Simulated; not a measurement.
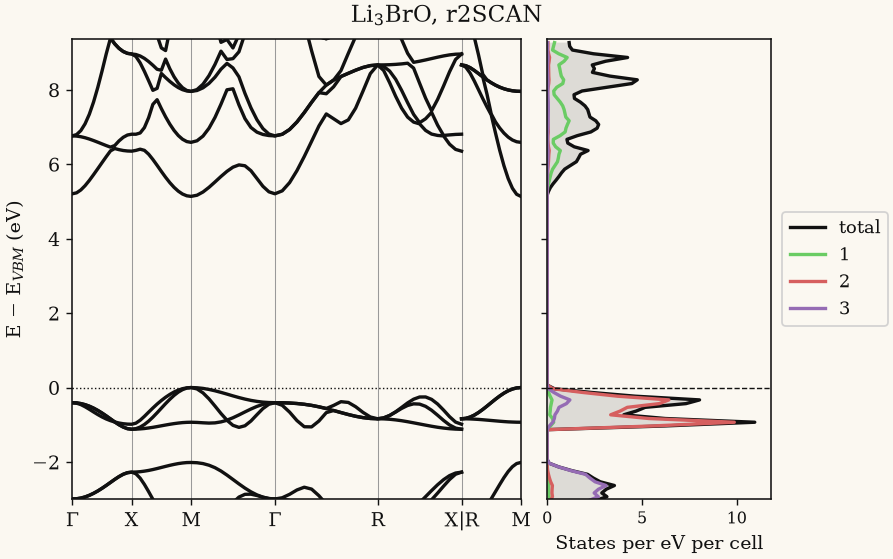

Band structure and density of states. Energies are counted from the top of the valence band. The partial curves are projected on Löwdin-orthogonalised atomic shells; they sum to less than the total at higher energies, where shells without a projector contribute.

Structure: Li3BrO, space group Pm-3m, 5 atoms in the cell.

Level of theory: DFT r2SCAN, scalar-relativistic, plane waves, PAW, no spin polarisation, 6×6×6 k mesh, 500 eV cutoff, Gaussian smearing of 0.02 eV.

Assign each number in the legend. The candidates: Br 4p, Li 2s, O 2p.

Answer. 1 is Li 2s; 2 is O 2p; 3 is Br 4p.

Is there a gap? Give its size, its kind and where the band edges lie.

Answer. The material is gapped. The gap along this path is 5.14 eV and direct: both edges lie at M.

The r2SCAN single point behind this (5 atoms in its input) took 33 s on one thread of Intel Xeon Platinum 8488C (Sapphire Rapids), with a peak memory of 0.49 GiB. The host was shared, so the time is rough. The program was a development build.
